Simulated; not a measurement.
Single-point calculation of BHBr

- system: BHBr, multiplicity 2
- method: PBE0/def2-TZVPPD, UKS

A bond length was changed on purpose from its optimised value.

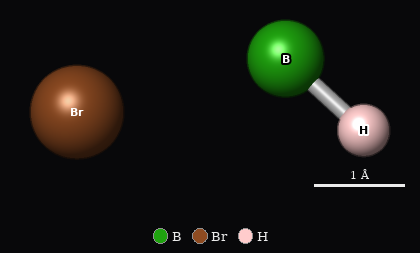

Fig. 1: The structure (ball-and-stick view, seen at a tilt). Sticks are drawn by distance; a stretched bond gets none, so the picture shows separate pieces. Bond lengths as drawn: B–H 1.19 Å.

**Input**
```yaml
crystal:
  periodic: [false, false, false]
  atoms:
    - symbol: B
      position_ang: [-0.477172, -0.848879, -0.363364]
    - symbol: Br
      position_ang: [1.181000, 0.563200, 0.709800]
    - symbol: H
      position_ang: [-1.480072, -0.430879, -0.854964]
basis:
  gaussian:
    orbitals: def2-TZVPPD.json
output: {orbitals: {seedname: orbitals}}
hamiltonian:
  xc: {name: PBE0}
accuracy: high
magnetization:
  spin_polarized: true
  initial_magnetization: 1
```

Hardware: 1 thread of Arm Neoverse V1, 112 GiB of memory available, shared host.

Run as:
```bash
dft run in.yaml --threads 1 --pin off --max-ram 2610MiB --events-out events.jsonl --progress --plain --runs-dir runs
```

**What the program printed**
```
Functional definition: PBE0
  name "PBE0"
  parameter a = 0.25
  parameter kappa = 0.804
  parameter beta = 0.06672455060314922
  exchange = (1 - a)*pbe_x(kappa = kappa, mu = beta*pi^2/3) + a*exact_x
  correlation = pbe_c(beta = beta)
1535 factors; integrals over basis functions are off by at most 4.4e-9 eV
mean field evaluation 1: about -70726.3595 eV, gradient 6.9e0 eV
mean field evaluation 2: about -70726.2623 eV, gradient 8.6e0 eV
mean field evaluation 4: about -70726.8058 eV, gradient 5.1e-1 eV
mean field evaluation 8: about -70726.8243 eV, gradient 8.3e-2 eV
mean field evaluation 16: about -70726.8245 eV, gradient 5.6e-4 eV
mean field -70726.82451487 eV, -2599.1628605580 hartree, gradient 5.7e-8 eV, S^2 0.754430; 0 other end points of the search recorded, 0 dependent functions left out
reference -70726.82451825 eV, -2599.1628606822 hartree; 21, 20 occupied and 90, 91 virtual orbitals, 1535 factors
Total energy: -70726.82451825 eV, -2599.1628606822 hartree
```

**Results in brief**

| quantity | value |
| --- | --- |
| outcome | converged |
| total energy | −2599.162861 hartree |
| basis functions | 111 |
| ⟨S²⟩ | 0.754 |
| SCF solution under orbital rotations | stable |
| HOMO (either spin) | −7.46 eV |
| LUMO (either spin) | −3.34 eV |
| wall time | 16 s |
| peak memory | 0.37 GiB |
